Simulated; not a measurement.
# Electrostatic potential of a monolayer of Cr₂NO₂ MXene

A monolayer of Cr₂NO₂ MXene between vacuum on both sides (PBE, 12 × 12 k-points in the plane). The curve is the electrostatic potential energy of an electron, averaged over planes parallel to the surface; zero is the Fermi level.

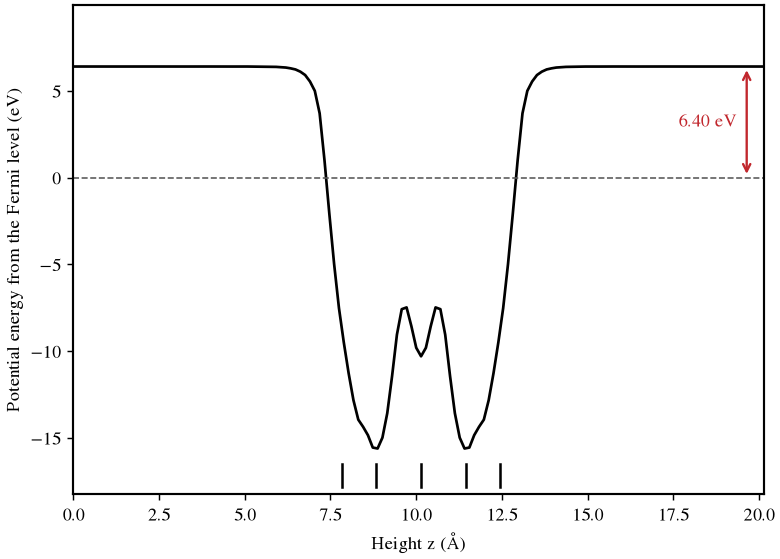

Away from the layers the potential is flat, and its height above the Fermi level is the work function: 6.40 eV on both faces. The ticks at the foot mark the five atomic layers, 4.6 Å from the first to the last. Near the atoms the curve depends on how their cores are smoothed; only its flat parts count here. The sheet is a model: the run doesn't tell whether it can be made.

Unless a measurement is named, the values are calculated.

Measured cost: 23 s on 4 threads of Arm Neoverse V2, shared host (relaxation of atoms, PBE, spin-polarised, Cr2NO2, 5 atoms, k-mesh 12×12×1, cutoff 420 eV).
